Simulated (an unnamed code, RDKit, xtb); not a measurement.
**C5H5ClO2Si: ranking a sample of isomers**

A sample of isomers of C5H5ClO2Si is drawn. Aim: find which of them has the lowest free energy at 298.15 K, then its properties. The sample is small against all isomers, and the most stable one of this formula need not be in it.

The funnel: GFN2-xTB relaxations, single points with a density functional, relaxations at PBE0-D3(BJ)/def2-SVP, harmonic vibrations (at GFN2-xTB), and a last energy at a higher level. All values are calculated.

## (1) Candidates

Isomers were taken from a list of plausible structures; this is a sample, not all of them. That gives 4 candidates.

```
label                    SMILES     spin
 c167    O=C(Cl)c1cc([SiH3])co1  singlet
 c492  O=C1C=C(Cl)C(=O)[SiH2]C1  singlet
 c770  O=C1C=C([SiH2]Cl)C(=O)C1  singlet
 c826    O=C(Cl)c1ccc([SiH3])o1  singlet
```

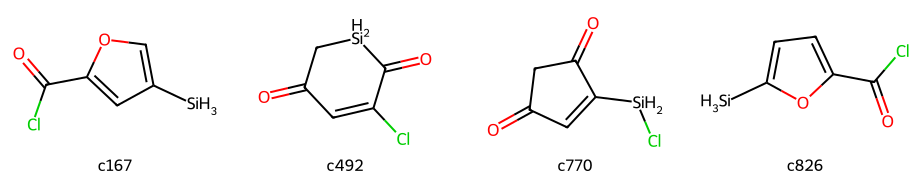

Structural formulas of the candidates.

Candidates are built by distance geometry, with a force field where one applies, in up to four conformers (letters a to d).

## (2) Search with GFN2-xTB

All 6 starts are relaxed the same way. One of them, c167a (taken from a list of plausible isomers, embedded by distance geometry and MMFF94), in full:

start.xyz

```xyz
14
c167a
C      0.000623    -1.027566     2.400749
C     -0.534652    -0.768200     1.062336
C     -0.910637    -1.603219     0.036916
C     -1.362413    -0.770073    -1.017500
C     -1.265539     0.526127    -0.601726
Cl     0.273675     0.369478     3.392521
O      0.249524    -2.145299     2.781006
O     -0.754364     0.592822     0.676213
Si    -1.904710    -1.318162    -2.659381
H     -0.809818    -2.665457     0.091821
H     -0.928308    -1.000384    -3.730797
H     -3.206217    -0.681519    -2.986776
H     -2.171737    -2.767574    -2.703681
H     -1.462537     1.474886    -1.009257
```

The run is started by

```
$ xtb start.xyz --gfn 2 --opt
```

Log, cut to the lines that bear on the results:

```text
* xtb version 6.7.1
[...]
          :  # basis functions                  53          :
[...]
          :  # electrons                        48          :
[...]
          :  Hamiltonian                  GFN2-xTB          :
[...]
          :  net charge                          0          :
          :  unpaired electrons                  0          :
[...]
   *** convergence criteria satisfied after 15 iterations ***
[...]
   *** GEOMETRY OPTIMIZATION CONVERGED AFTER 8 ITERATIONS ***
[...]
   *** convergence criteria satisfied after 3 iterations ***
[...]
         ::                     SUMMARY                     ::
         :::::::::::::::::::::::::::::::::::::::::::::::::::::
         :: total energy             -27.655149479678 Eh    ::
         :: gradient norm              0.000648013443 Eh/a0 ::
         :: HOMO-LUMO gap              3.298592697158 eV    ::
         ::.................................................::
         :: SCC energy               -27.934011162294 Eh    ::
         :: -> isotropic ES            0.044456168000 Eh    ::
         :: -> anisotropic ES          0.003206189897 Eh    ::
         :: -> anisotropic XC          0.003797751070 Eh    ::
         :: -> dispersion             -0.012525635015 Eh    ::
         :: repulsion energy           0.278861682616 Eh    ::
         :: add. restraining           0.000000000000 Eh    ::
         :: total charge               0.000000000000 e     ::
         :::::::::::::::::::::::::::::::::::::::::::::::::::::
[...]
        24        2.0000           -0.4251510             -11.5689 (HOMO)
        25                         -0.3039300              -8.2704 (LUMO)
[...]
     #   Z          covCN         q      C6AA      α(0)
     1   6          2.726     0.296    21.985     7.676
     2   6          3.162     0.086    25.772     8.298
     3   6          3.047    -0.042    29.001     8.832
     4   6          2.942    -0.128    31.254     9.169
     5   6          3.114     0.087    25.923     8.340
     6  17          0.953    -0.156   104.031    15.604
     7   8          0.873    -0.312    19.996     5.996
     8   8          1.727    -0.148    16.524     5.489
     9  14          3.645     0.444    98.957    19.075
    10   1          0.926     0.061     2.189     2.314
    11   1          0.918    -0.082     4.974     3.488
    12   1          0.918    -0.085     5.068     3.521
    13   1          0.919    -0.080     4.919     3.469
    14   1          0.926     0.060     2.204     2.321
[...]
molecular dipole:
                 x           y           z       tot (Debye)
 q only:       -0.815       0.098      -2.107
   full:       -0.693       0.428      -1.738       4.879
molecular quadrupole (traceless):
[...]
          | TOTAL ENERGY              -27.655149479678 Eh   |
          | GRADIENT NORM               0.000648013443 Eh/α |
          | HOMO-LUMO GAP               3.298592697158 eV   |
           -------------------------------------------------
[...]
```

## (3) Distinct minima at GFN2-xTB

6 of the 6 relaxations converged. 6 distinct structures remain:

```
label  start              SMILES after     spin  energy (kcal/mol)
c770a  drawn  O=C1C=C([SiH2]Cl)C(=O)C1  singlet                0.0
c826a  drawn    O=C(Cl)c1ccc([SiH3])o1  singlet               11.2
c826b  drawn    O=C(Cl)c1ccc([SiH3])o1  singlet               11.7
c167a  drawn    O=C(Cl)c1cc([SiH3])co1  singlet               12.9
c167b  drawn    O=C(Cl)c1cc([SiH3])co1  singlet               13.4
c492a  drawn  O=C1C=C(Cl)C(=O)[SiH2]C1  singlet               41.9
```

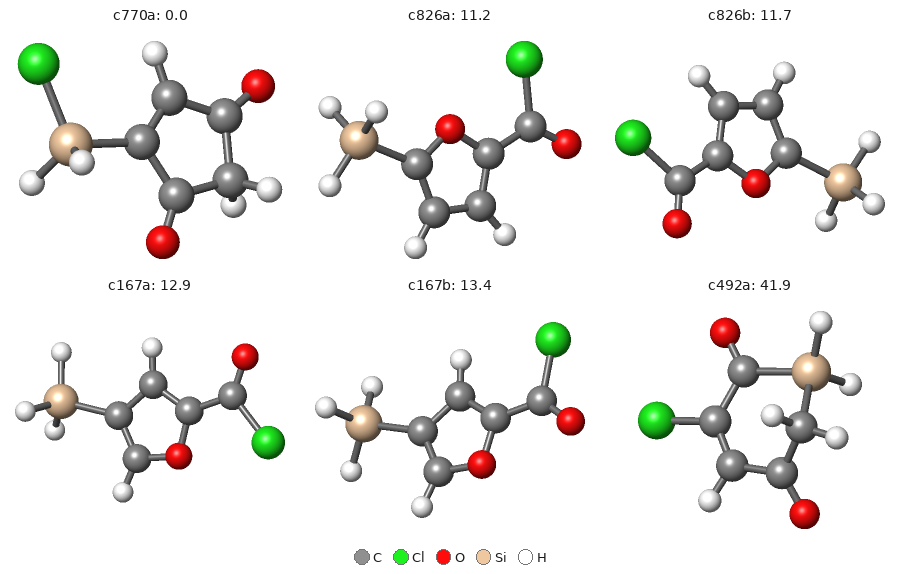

The 6 lowest minima that did not fall apart, with their GFN2-xTB energies in kcal/mol.

## (4) Single points on the low minima

A choice of the minima (the low ones first, few conformers of a pattern, up to a cap) and the lowest that fell apart get a single point at r2SCAN-D4/def2-SVP on the tight-binding geometry, and one at HF/STO-3G for comparison. The lowest singlets are also tried as triplets at the same geometry (label ending in t). The first, c770a:

input.yaml

```yaml
crystal:
  periodic: [false, false, false]
  atoms:
    - {symbol: C, position_ang: [-1.306428, -0.942712, 1.422399]}
    - {symbol: C, position_ang: [-0.319874, -1.777586, 0.699506]}
    - {symbol: C, position_ang: [0.520454, -1.034873, -0.036126]}
    - {symbol: C, position_ang: [0.182951, 0.401939, 0.118507]}
    - {symbol: C, position_ang: [-0.996947, 0.498891, 1.061496]}
    - {symbol: Cl, position_ang: [2.079974, -3.548430, -1.077422]}
    - {symbol: O, position_ang: [-2.181389, -1.330541, 2.150781]}
    - {symbol: O, position_ang: [0.759309, 1.310889, -0.420971]}
    - {symbol: Si, position_ang: [1.958036, -1.541536, -1.151791]}
    - {symbol: H, position_ang: [-0.317832, -2.850923, 0.785278]}
    - {symbol: H, position_ang: [1.656229, -1.120369, -2.514612]}
    - {symbol: H, position_ang: [3.183698, -0.956633, -0.621323]}
    - {symbol: H, position_ang: [-1.851332, 0.981725, 0.584261]}
    - {symbol: H, position_ang: [-0.751587, 1.086257, 1.947977]}
basis:
  gaussian: {orbitals: def2-SVP}
hamiltonian: {xc: {name: r2SCAN}, dispersion: d4}
scf: {lower_state_search: off}
```

The run is started by

```
$ dft run input.yaml --threads 4 --pin off --max-ram 7830MiB --events-out events.jsonl --progress --plain --runs-dir runs
```

Log, cut to the lines that bear on the results:

```text
Warning: RAYON_NUM_THREADS=4 ignored (pool sized by the plan → 4); use --threads N
Functional definition: r2SCAN
  name "r2SCAN"
[...]
1757 factors; their error is unknown
[...]
mean field -29741.54189875 eV, -1092.9815052379 hartree, gradient 6.4e-6 eV, S^2 0.000000; 0 other end points of the search recorded, 0 dependent functions left out
reference -29741.54190871 eV, -1092.9815056040 hartree; 41, 41 occupied and 118, 118 virtual orbitals, 1757 factors
Total energy: -29741.65954229 eV, -1092.9858285584 hartree
Checks for a lower state left out: stability, starts, cluster_reference, orbital_swaps, neighbouring_geometries, increment
```

Run time: 2.5 s. Hardware: 4 threads of Arm Neoverse V1, shared host; peak memory 0.23 GiB.

Relative energies in kcal/mol, each column from its lowest structure that stays in one piece:

```
 label                    SMILES     spin  GFN2-xTB  HF/STO-3G  r2SCAN-D4/def2-SVP
 c770a  O=C1C=C([SiH2]Cl)C(=O)C1  singlet       0.0        0.0                 0.0
 c167b    O=C(Cl)c1cc([SiH3])co1  singlet      13.4       30.5                30.0
 c167a    O=C(Cl)c1cc([SiH3])co1  singlet      12.9       30.5                30.3
 c826b    O=C(Cl)c1ccc([SiH3])o1  singlet      11.7       29.2                30.4
 c826a    O=C(Cl)c1ccc([SiH3])o1  singlet      11.2       29.0                30.5
c770at  O=C1C=C([SiH2]Cl)C(=O)C1  triplet         –          –                48.0
c167bt    O=C(Cl)c1cc([SiH3])co1  triplet         –          –               103.3
```

## (5) Third filter: density-functional geometries

3 candidates are relaxed at PBE0-D3(BJ)/def2-SVP (chosen among the lowest in one piece, one conformer a pattern). The first, c770a:

Edit input.yaml of step 4 so:

```diff
@@ -18,4 +18,12 @@
 basis:
-  gaussian: {orbitals: def2-SVP}
-hamiltonian: {xc: {name: r2SCAN}, dispersion: d4}
-scf: {lower_state_search: off}
+  gaussian:
+    orbitals: def2-SVP
+magnetization:
+  spin_polarized: false
+hamiltonian:
+  xc: {name: PBE0}
+  dispersion: d3bj
+scf:
+  lower_state_search: off
+relax:
+  f_tol: 0.006
```

The run is started by

```
$ dft run input.yaml --threads 4 --pin off --max-ram 7830MiB --events-out events.jsonl --progress --plain --runs-dir runs
```

Log, cut to the lines that bear on the results:

```text
Warning: RAYON_NUM_THREADS=4 ignored (pool sized by the plan → 4); use --threads N
[...]
Functional definition: PBE0
  name "PBE0"
[...]
1734 factors; integrals over basis functions are off by at most 5.1e-4 eV
[...]
mean field -29730.22388821 eV, -1092.5655760221 hartree, gradient 4.8e-6 eV, S^2 0.000000; 0 other end points of the search recorded, 0 dependent functions left out
[...]
reference -29730.22391621 eV, -1092.5655770511 hartree; 41, 41 occupied and 118, 118 virtual orbitals, 1734 factors
relax step   1: F+E_penalty+E_count = -29730.61995301 eV  Δ(F+E_penalty+E_count) = +0.000e0 eV  max|allowed force component| = 1.225e0 eV/Å  Δτ_max = 0.0000 Å  (17 SCF iters, accepted)
[...]
relax step   7: F+E_penalty+E_count = -29730.69384666 eV  Δ(F+E_penalty+E_count) = -1.846e-5 eV  max|allowed force component| = 2.170e-2 eV/Å  Δτ_max = 0.0053 Å  (15 SCF iters, accepted)
[...]
Atom 5 at     2.065826    -3.602198    -1.066070 Å, force     0.001264    -0.003552    -0.000683 eV/Å
Atom 6 at    -2.173377    -1.344561     2.152552 Å, force    -0.000911    -0.000557     0.001500 eV/Å
Atom 7 at     0.751090     1.328654    -0.414993 Å, force     0.000544    -0.000122    -0.000868 eV/Å
Atom 8 at     1.949123    -1.537007    -1.144729 Å, force    -0.003244     0.004850     0.001728 eV/Å
Atom 9 at    -0.308657    -2.871055     0.778725 Å, force     0.000944    -0.001920    -0.000549 eV/Å
Atom 10 at     1.686753    -1.122064    -2.546737 Å, force     0.000786    -0.000795     0.000672 eV/Å
Atom 11 at     3.222387    -0.962344    -0.639625 Å, force    -0.000268    -0.001468    -0.000473 eV/Å
Atom 12 at    -1.875262     0.994308     0.589680 Å, force    -0.000925     0.000007    -0.000604 eV/Å
Atom 13 at    -0.767222     1.103560     1.965354 Å, force     0.000150     0.000399     0.000688 eV/Å
Dipole moment:     0.073750     0.054256    -0.063091 e Å
Checks for a lower state left out: stability, starts, cluster_reference, orbital_swaps, neighbouring_geometries, increment
```

It took 23 s on 4 threads of Arm Neoverse V1, shared host; peak memory 0.46 GiB.

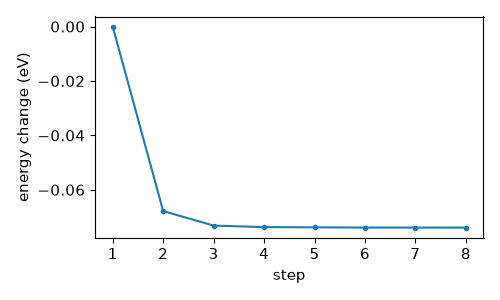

Energy along the run, all evaluated steps.

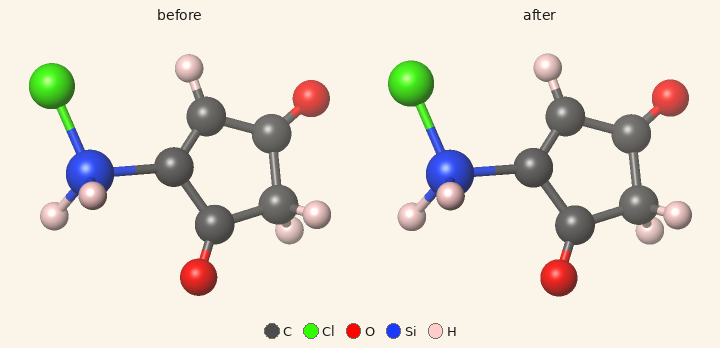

Before and after, at one scale.

After the run. Bond lengths: C1–C2 1.495 Å, C2–C3 1.348 Å, C3–C4 1.496 Å, C1–C5 1.519 Å, C4–C5 1.515 Å, C1–O7 1.203 Å, C4–O8 1.206 Å, C3–Si9 1.874 Å, Cl6–Si9 2.070 Å, C2–H10 1.093 Å, Si9–H11 1.485 Å, Si9–H12 1.485 Å, C5–H13 1.101 Å, C5–H14 1.101 Å. Some angles: C1–C2–C3 111.2°, C2–C1–C5 107.1°, C2–C1–O7 125.6°, C5–C1–O7 127.2°, C2–C3–C4 109.6°, C2–C3–Si9 129.8°, C4–C3–Si9 120.7°, C3–C4–C5 108.1°, C3–C4–O8 124.3°, C5–C4–O8 127.6°.

## (6) The relaxed candidates

```
label     spin  r2SCAN-D4/def2-SVP (kcal/mol)  PBE0-D3(BJ)/def2-SVP, relaxed (kcal/mol)  time
c770a  singlet                            0.0                                       0.0  23 s
c167b  singlet                           30.0                                      32.3  55 s
c826b  singlet                           30.4                                      33.4  21 s
```

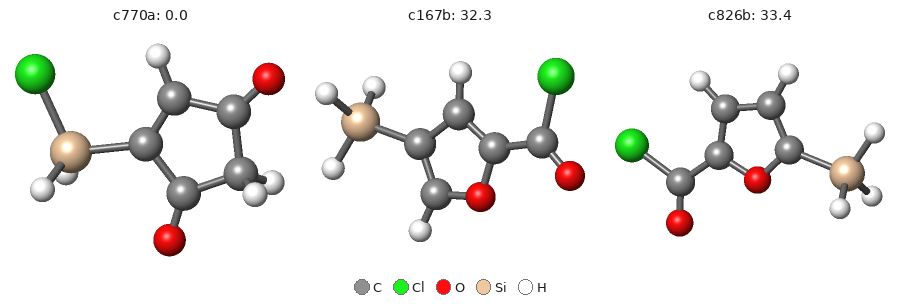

The relaxed structures, with energies at PBE0-D3(BJ)/def2-SVP in kcal/mol.

(Part 1 of 2 ends here.)
